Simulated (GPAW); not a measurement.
# Core-hole calculation of the N K edge in wurtzite (GaN)₁₋ₓ(AlN)ₓ at x = 1, part 2 of 2

Aim: the N K edge in wurtzite (GaN)₁₋ₓ(AlN)ₓ at x = 1, one member of a composition series.

GPAW 26.7.0; X-ray absorption from dipole matrix elements to empty bands, plane-wave PAW LDA.

So far. Step 3 (The field without a hole): The mesh shows a gap of 4.16 eV. The excited electron is kept all the same, so that all members of the series, with or without a gap, are treated alike.

### Step 5. Spectrum with XCH, N atom 2

The holes are 5.0 Å apart. In GPAW the data set carries the hole's charge, so charge=0 means a charged cell and charge=-1 a neutral one. The excited electron is kept in the cell, where it fills the lowest empty states and screens the hole. After the field has converged, empty bands are computed with the density fixed and the dipole matrix elements are summed.

The absorber has 3 Al at 1.89 Å and 1 Al at 1.90 Å (tetrahedral).

Contents of xas.py:

```python
import numpy as np
from ase import Atoms
from ase.parallel import parprint, paropen
from gpaw import GPAW, PW, FermiDirac, Mixer, MixerDif, setup_paths
from gpaw.test import gen
setup_paths.insert(0, '.')
gen('N', name='fch1s', xcname='LDA', corehole=(1, 0, 1), write_xml=True)
from gpaw.mpi import world
world.barrier()

atoms = Atoms('AlNAlNAlNAlNAlNAlNAlNAlN',
    cell=[[6.224, 0, 0],
     [0, 5.390142, 0],
     [0, 0, 4.982]],
    scaled_positions=[[0, 0.9999632, 0.0009048],
     [0, 0.3331413, 0.118979],
     [0, 0.3333323, 0.5008833],
     [0, 0.9999946, 0.6190664],
     [0.249999, 0.4999673, 0.0009026],
     [0.250012, 0.8331349, 0.1189792],
     [0.2499991, 0.8333282, 0.5008819],
     [0.2500119, 0.4999973, 0.6190686],
     [0.5, 0.9999691, 0.0009008],
     [0.5, 0.333138, 0.1189803],
     [0.5, 0.3333264, 0.5008793],
     [0.5, 0.9999981, 0.6190675],
     [0.750001, 0.4999673, 0.0009026],
     [0.749988, 0.8331349, 0.1189792],
     [0.7500009, 0.8333282, 0.5008819],
     [0.7499881, 0.4999973, 0.6190686]],
    pbc=True)
atoms.calc = calc = GPAW(legacy_gpaw=True, mode=PW(500, force_complex_dtype=True), xc='LDA', setups={1: 'fch1s'},
    kpts={'size': (3, 3, 3), 'gamma': True}, occupations=FermiDirac(0.04),
    charge=-1, mixer=Mixer(0.1, 5, 50), maxiter=150,
    convergence={'density': 0.0001, 'eigenstates': 1e-6}, txt='scf.txt')
energy = atoms.get_potential_energy() + calc.get_reference_energy()
ef = calc.get_fermi_level()
out = dict(energy=energy, fermi=ef, forces=atoms.get_forces().tolist())
parprint(f'all-electron energy {energy:.4f} eV, Fermi level {ef:.4f} eV')
ev = np.array([[calc.get_eigenvalues(k, s) for k in range(len(calc.get_ibz_k_points()))] for s in range(calc.get_number_of_spins())])
out['homo'], out['lumo'], out['counts'] = ev[ev < ef].max(), ev[ev > ef].min(), sorted(set((ev < ef).sum((0, 2)).tolist()))
out['filled'] = (ev[:, 0] < ef).sum(1).tolist()

from ase.units import Ha
from gpaw.xas import dipole_matrix_elements
nb = int(calc.get_number_of_electrons() / 2) + 87
top, nb = nb, nb + 8 + nb // 12
nscf = calc.fixed_density(kpts={'size': (4, 4, 5), 'gamma': True}, nbands=nb,
    convergence={'bands': top, 'eigenstates': 5e-3}, maxiter=60, txt='nscf.txt')
cell = atoms.cell.array
ops = [cell.T @ U.T @ np.linalg.inv(cell.T) for U in nscf.wfs.kd.symmetry.op_scc]
filled = [32]  # bands filled in the ground state, by spin
E = np.arange(-6, 30, 0.1)
fwhm = np.interp(E, [4, 25], [0.9, 3.5])
Y, X, zero, highest = 0, 0, 1e9, 1e9
for spin in range(nscf.get_number_of_spins()):
    wfs = nscf.wfs
    mine = wfs.bd.get_slice()  # this rank's bands
    A = dipole_matrix_elements(wfs.setups[1])
    eps = np.zeros((wfs.kd.nibzkpts, nb))
    d = np.zeros((3, A.shape[1], wfs.kd.nibzkpts, nb), complex)
    for kpt in wfs.kpt_u:
        if kpt.s == spin and 1 in kpt.P_ani:
            eps[kpt.k, mine] = kpt.eps_n * Ha
            d[:, :, kpt.k, mine] = (kpt.weight * wfs.nspins / 2) ** 0.5 * np.inner(A, kpt.P_ani[1])
    world.sum(eps)
    world.sum(d)
    T = np.einsum('amkn,bmkn->abkn', d, d.conj()).real
    T = sum(np.einsum('ai,ijkn,bj->abkn', R, T, R) for R in ops) / len(ops)
    empty = np.ones_like(eps, bool) & (np.arange(nb) >= filled[spin])
    zero, highest = min(zero, eps[empty].min()), min(highest, eps[:, top - 1].min())
    lines = [(eps, T, empty)] if spin == 0 else lines + [(eps, T, empty)]
for eps, T, empty in lines:
    f = np.einsum('aakn->akn', T).reshape(3, -1)
    x = eps.ravel() - zero
    w = np.interp(x, E, fwhm) / 2.35482
    g = np.exp(-0.5 * ((E[:, None] - x) / w) ** 2) / (w * (2 * np.pi) ** 0.5)
    Y = Y + (f * empty.ravel()) @ g.T
    X = X + (f * ~empty.ravel()) @ g.T
out.update(E=E.round(2).tolist(), xas=Y.tolist(), xes=X.tolist(), zero=zero, valid=highest - zero, nk=len(eps), nb=nb)
for i in range(0, len(E), 10):
    parprint(f'{E[i]:7.2f}', *(f'{v:10.3e}' for v in Y[:, i]))
import json
with paropen('out.json', 'w') as f:
    json.dump(out, f)
```

Started as:

```sh
OMP_NUM_THREADS=1 mpirun -n 4 gpaw python xas.py
```

Numbers of over 12 decimals in the logs are rounded to 6 here.

Log:

```text
Input parameters:
  charge: -1
  convergence: {density: 0.0001,
                eigenstates: 1e-06}
  kpts: {gamma: True,
         size: (3, 3, 3)}
  maxiter: 150
  mixer: {backend: pulay,
          beta: 0.1,
          method: separate,
          nmaxold: 5,
          weight: 50}
  mode: {ecut: 500.0,
         force_complex_dtype: True,
         name: pw}
  occupations: {fixmagmom: False,
                name: fermi-dirac,
                width: 0.04}
  setups: {1: fch1s}

Initialize ...

[... PAW data sets ...]

Reference energy: -63977.625760  # eV

Spin-paired calculation

[... convergence settings ...]
Symmetries present (total): 2
  [... symmetry matrices ...]

27 k-points: 3 x 3 x 3 Monkhorst-Pack grid
10 k-points in the irreducible part of the Brillouin zone
       k-points in crystal coordinates                weights
   0:     0.00000000    0.00000000    0.00000000          1/27
   1:     0.00000000    0.00000000    0.33333333          2/27
   2:     0.00000000    0.33333333   -0.33333333          2/27
   3:     0.00000000    0.33333333    0.00000000          2/27
   4:     0.00000000    0.33333333    0.33333333          2/27
   5:     0.33333333    0.00000000    0.00000000          2/27
   6:     0.33333333    0.00000000    0.33333333          4/27
   7:     0.33333333    0.33333333   -0.33333333          4/27
   8:     0.33333333    0.33333333    0.00000000          4/27
   9:     0.33333333    0.33333333    0.33333333          4/27

Wave functions: Plane wave expansion
  Cutoff energy: 500.000 eV
  Number of coefficients (min, max): 4214, 4279
  Pulay-stress correction: 0.000000 eV/Ang^3 (de/decut=0.000000)
  Using FFTW library
  Wavefunction extrapolation:
    Improved wavefunction reuse through dual PAW basis

Occupation numbers: Fermi-Dirac:
  width: 0.0400  # eV

Eigensolver
   Davidson(niter=2)

Densities:
  Coarse grid: 35*28*27 grid
  Fine grid: 70*56*54 grid
  Total Charge: 0.000000

Density mixing:
  Method: separate
  Backend: pulay
  Linear mixing parameter: 0.1
  old densities: 5
  Width of damping distribution: 1.1
  Damping of long wavelength oscillations: 50

[... Hamiltonian set-up ...]
Number of atoms: 16
Number of atomic orbitals: 64
Number of bands in calculation: 43
Number of valence electrons: 65
Bands to converge: occupied

... initialized

Initializing position-dependent things.

Density initialized from atomic densities
Creating initial wave functions:
  43 bands from LCAO basis set

Positions:
   0 Al     0.000000    5.389944    0.004508    ( 0.0000,  0.0000,  0.0000)
   1 N      0.000000    1.795679    0.592753    ( 0.0000,  0.0000,  0.0000)
   2 Al     0.000000    1.796708    2.495401    ( 0.0000,  0.0000,  0.0000)
   3 N      0.000000    5.390113    3.084189    ( 0.0000,  0.0000,  0.0000)
   4 Al     1.555994    2.694895    0.004497    ( 0.0000,  0.0000,  0.0000)
   5 N      1.556075    4.490715    0.592754    ( 0.0000,  0.0000,  0.0000)
   6 Al     1.555994    4.491757    2.495394    ( 0.0000,  0.0000,  0.0000)
[...]
13 N      4.667925    4.490715    0.592754    ( 0.0000,  0.0000,  0.0000)
  14 Al     4.668006    4.491757    2.495394    ( 0.0000,  0.0000,  0.0000)
  15 N      4.667926    2.695056    3.084200    ( 0.0000,  0.0000,  0.0000)

Unit cell:
           periodic     x           y           z      points  spacing
  1. axis:    yes    6.224000    0.000000    0.000000    35     0.1778
  2. axis:    yes    0.000000    5.390142    0.000000    28     0.1925
  3. axis:    yes    0.000000    0.000000    4.982000    27     0.1845

  Lengths:   6.224000   5.390142   4.982000
  Angles:   90.000000  90.000000  90.000000

Effective grid spacing dv^(1/3) = 0.1849

iter:   1  -156.830046
iter:   2  -149.082410   -1.10  -0.61
iter:   3  -139.870300   -0.47  -0.70
iter:   4  -139.731664   -2.09  -1.08
iter:   5  -139.599760   -2.26  -1.19
iter:   6  -139.592185   -1.89  -1.81
iter:   7  -139.500712   -2.49  -1.80
iter:   8  -139.501827   -3.29  -2.35
iter:   9  -139.500414c  -3.32  -2.52
iter:  10  -139.497976c  -4.08  -2.49
iter:  11  -139.498344c  -4.23  -3.04
iter:  12  -139.497855c  -4.77  -3.01
iter:  13  -139.497848c  -5.99  -3.66
iter:  14  -139.497853c  -6.02c -3.75
iter:  15  -139.497842c  -6.75c -3.89
iter:  16  -139.497841c  -6.32c -4.19c

Converged after 16 iterations.

Dipole moment: (-0.000000, 4.320484, -7.201379) |e|*Ang

Energy contributions relative to reference atoms: (reference = -63977.625760)

Kinetic:       +125.058882
Potential:     -106.180910
External:        +0.000000
XC:            -157.724431
Entropy (-ST):   -0.013283
Local:           -0.644740
SIC:             +0.000000
--------------------------
Free energy:   -139.504483
Extrapolated:  -139.497841

Showing only first 2 kpts
 Kpt  Band  Eigenvalues  Occupancy
  0    30      5.68925    2.00000
  0    31      5.78034    2.00000
  0    32      9.62231    2.00000
  0    33     11.37917    0.00001

  1    30      5.54154    2.00000
  1    31      5.56822    2.00000
  1    32     10.48674    1.99987
[...]
Fermi level: 10.87329

No gap
No difference between direct/indirect transitions

Forces in eV/Ang:
  0 Al    0.00000   -1.19415   -0.51531
  1 N     0.00000   -0.08729    0.37867
  2 Al    0.00000    0.07537    1.10691
  3 N     0.00000    0.39714   -0.08344
  4 Al    1.05611    0.59800   -0.51499
  5 N    -0.38608    0.05667    0.09075
  6 Al    0.23674    0.04112    0.01193
[...]
13 N     0.38608    0.05667    0.09075
 14 Al   -0.23674    0.04112    0.01193
 15 N     0.37120   -0.19104   -0.00403
Scalar-relativistic atomic LDA calculation for N (Nitrogen, Z=7)
Core hole in 1s state (1s occupation: 1.0)
300 radial gridpoints.
|------------------------------------------------|
|------------------------------------------------|
[... the atom generator's iteration count ...]

Energy contributions:
-------------------------
Kinetic:      +38.530757
XC:            -4.452581
Potential:    -72.816894
-------------------------
Total:        -38.738717

state      eigenvalue         ekin         rmax
-----------------------------------------------
1s^1.0 :   -16.643762    23.347388        0.145
2s^2.0 :    -1.332146     3.154276        0.915
2p^3.0 :    -0.925852     2.958273        0.782
-----------------------------------------------
(units: Bohr and Hartree)

Generating PAW setup
Kinetic energy of the core from tauc = 23.362075
Cutoffs:
rc(s)=1.140
rc(p)=1.000
rc(d)=1.090
rc(vbar)=1.120
rc(comp)=1.090
rc(nct)=1.140

Kinetic energy of the core states: 23.347388
Charge: 1.0
Core electrons: 1.0
Valence electrons: 5.0
Pseudo-core charge: 0.003881
Shape function alpha=8.417
Pseudo-electron charge 4.904142
state    eigenvalue         norm
--------------------------------
2s(2) :    -1.332146     1.098259
*s    :    -0.332146
2p(3) :    -0.925852     0.901248
*p    :     0.074148
*d    :     0.000000
--------------------------------

Diagonalizing with gridspacing h=0.050

state   all-electron     PAW
-------------------------------
2s:      -1.332146    -1.333594
2p:      -0.925852    -0.929974
*d:                   -0.063788
*f:                   -0.013854
-------------------------------
all-electron energy -64117.1236 eV, Fermi level 10.8733 eV
[...]
27.00  9.635e-05  9.642e-05  9.728e-05
  28.00  1.016e-04  9.803e-05  9.297e-05
  29.00  9.109e-05  8.695e-05  7.732e-05
```

Wall time 1.8 min (4 MPI ranks of Arm Neoverse V1, shared host); peak memory 0.39 GiB; 7.3 min of CPU time.

The N K spectrum, N atom 2, excited-electron core hole (neutral cell) (energy from the bottom of the conduction band, which holds the excited electron; intensity scaled to a mean of 1 over the first 20 eV; polarised curves are means over the symmetry-equivalent atoms):

```csv
E (eV),isotropic,ε ⊥ c,ε ∥ c
-2.0,0.00,0.00,0.00
-0.5,0.00,0.00,0.00
1.0,0.30,0.28,0.33
2.5,1.88,1.84,1.98
4.0,1.56,1.78,1.13
5.5,1.84,1.82,1.87
7.0,2.05,1.80,2.56
8.5,0.92,0.98,0.80
10.0,0.61,0.73,0.35
11.5,0.63,0.60,0.68
13.0,0.38,0.33,0.47
14.5,0.47,0.47,0.47
16.0,0.52,0.49,0.59
17.5,0.82,0.80,0.87
19.0,1.06,1.11,0.97
20.5,1.14,1.21,1.00
22.0,1.07,1.09,1.02
23.5,0.80,0.75,0.91
```

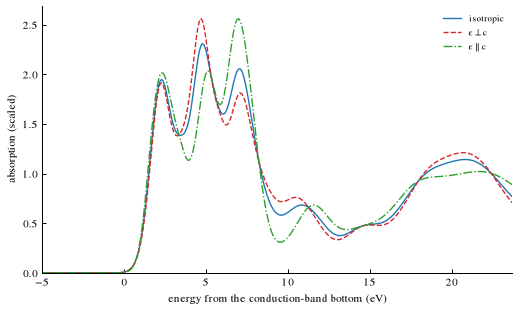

The N K edge, N atom 2, excited-electron core hole (neutral cell): main maxima at 2.3, 4.8 and 7.1 eV.

Main maxima below 23 eV (height): 2.3 eV (1.95), 4.8 eV (2.31), 7.1 eV (2.05), 10.9 eV (0.68) and 20.8 eV (1.14). A K edge sees empty p states on the absorber.

The total-energy difference is 403.58 eV. One term is added: -7.76 eV, since the hole is spin-paired here and a spin-polarised one costs that much less in the free atom (computed apart). The photon energy is then 395.82 eV. The functional leaves an error in such absolute values: in the free atom LDA prices this hole 3.5 eV below PBE (computed apart), and PBE is itself good to a few eV.

### Step 6. Results

| Quantity | Value |
| --- | --- |
| absorber and edge | N K, atom 2 of the ground-state input (counted from 1) |
| surroundings | 3 Al at 1.89 Å and 1 Al at 1.90 Å (tetrahedral) |
| highest intensity below 16 eV | 4.8 eV above the zero, height 2.31 |
| photon energy of the zero, with the added terms | 395.8 eV (raw 403.6 eV; LDA puts this hole about 4 eV below PBE, itself good to a few eV) |

**Reading.** The N K edge of atom 2, with 3 Al at 1.89 Å and 1 Al at 1.90 Å (tetrahedral), has its highest intensity of the first 16 eV at 4.8 eV above the zero, near 401 eV in photon energy (LDA puts this hole about 4 eV below PBE, itself good to a few eV), 2.3 times the mean level of the first 20 eV (Gaussian full width 0.9 eV up to 4 eV, rising linearly to 3.5 eV at 25 eV). At the N K edge of atom 2 polarisation matters most near 4.5 eV, where the curves differ by 1.0 on this scale. The holes are only 5.0 Å apart, so the shape is probably not converged with cell size; no larger cell was run here. The mesh is coarse (0.29 Å⁻¹ between points), so small maxima may be mesh ripples. Lifetime broadening is put in by hand, and intensities beyond about 20 eV depend on it and on the partial waves.

[Banner, clock and machine lines of the logs are left out without a mark of their own.]

[Logs are printed without paths, hosts, clocks, repeated set-up lines and the standing remarks that a program may print on its own settings, such as how far it seeks lower states.]

[Hosts, paths, dates, database ids (printed as entryN), source tags and the programs' standing remarks are cut or masked in the printed files.]

[Lists of maxima count a maximum above −3 eV only where it reaches 4 % of the highest in the window and stands out from its surroundings by 2 % of it (1.5 % where it reaches 55 %); shoulders and weaker maxima are passed over, and of the rest the first, up to two pre-edge ones and the few strongest are named.]
